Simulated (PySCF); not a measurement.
# MgO (magnesium oxide): PBE0/6-31G(d) (spherical functions)

What is the vertical ionisation energy of MgO (magnesium oxide) at PBE0/6-31G* (spherical functions)? Input form: a Python script.

Program for the calculation: PySCF 2.14.0.

### Step 1. The system as given

The species is MgO (2 atoms), meant as a singlet with charge 0. SMILES: `[O]=[Mg]`. The shape comes from GFN2-xTB, which is rough for such elements, and wasn't checked as a minimum.

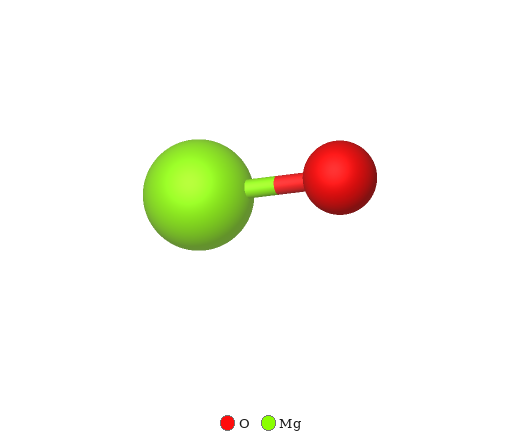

Viewed from a chosen angle; oxygen red, magnesium green.

### Step 2. The energy at PBE0/6-31G(d) (spherical functions)

File input.py:

```python
# magnesium oxide
from pyscf import gto, dft

mol = gto.Mole()
mol.atom = 'O 0.000000 0.000000 0.000000; Mg 0.000000 0.000000 1.641970'
mol.charge = 0
mol.basis = '6-31g*'
mol.max_memory = 1860
mol.spin = 0
mol.verbose = 3
mol.build()

mf = dft.RKS(mol)
mf.xc = 'pbe0'
mf.conv_tol = 1e-10
mf.grids.level = 1
mf.kernel()
if not mf.converged:
    mf = mf.newton().run(mf.mo_coeff, mf.mo_occ)

e_tot = mf.e_tot
print('E = %.10f Eh' % e_tot)
```

Launch:

```sh
OMP_NUM_THREADS=1 python input.py
```

Standard output:

```text
converged SCF energy = -274.994687202808
E = -274.9946872028 Eh
```

It took 0.97 s on 1 thread of Arm Neoverse V1, shared host; peak memory 0.12 GiB.

### Step 3. The doublet cation, same level

File run.py:

```python
from pyscf import gto, dft

mol = gto.M(
    atom='''
O      0.000000     0.000000     0.000000
Mg     0.000000     0.000000     3.102874
''',
    basis='6-31g*',
    verbose=3,
    charge=1,
    unit='bohr',
    max_memory=1860,
    spin=1,
)

mf = dft.UKS(mol)
mf.xc = 'pbe0'
mf.conv_tol = 1e-10
mf.grids.level = 1
mf.kernel()
if not mf.converged:
    mf = mf.newton().run(mf.mo_coeff, mf.mo_occ)

e_final = mf.e_tot
print(f'total energy: {e_final:.8f} hartree')
```

Launch:

```sh
OMP_NUM_THREADS=1 python run.py
```

Standard output:

```text
converged SCF energy = -274.712345622001  <S^2> = 0.75704715  2S+1 = 2.0070348
total energy: -274.71234562 hartree
```

Run time: 1.1 s. Hardware: 1 thread of Arm Neoverse V1, shared host; peak memory 0.12 GiB.

### Step 4. Summary of results

Level: PBE0/6-31G* (spherical functions).

| quantity | value |
| --- | --- |
| singlet MgO: total energy | -274.99469 Eh |
| singlet MgO: dipole moment | 6.57 D |
| singlet MgO: HOMO energy | -6.12 eV |
| singlet MgO: LUMO energy | -3.41 eV |
| singlet MgO: HOMO–LUMO gap | 2.70 eV |
| doublet cation: total energy | -274.71235 Eh |
| doublet cation: HOMO energy (highest over α and β) | -14.05 eV |
| doublet cation: LUMO energy (lowest over α and β) | -9.64 eV |
| doublet cation: ⟨S²⟩ | 0.757 |
| vertical ionisation energy (to the doublet cation) | 7.683 eV |

The vertical ionisation energy comes to 7.68 eV (741 kJ/mol). −ε(HOMO) before ionisation, 6.12 eV, is 1.57 eV below this ionisation energy.
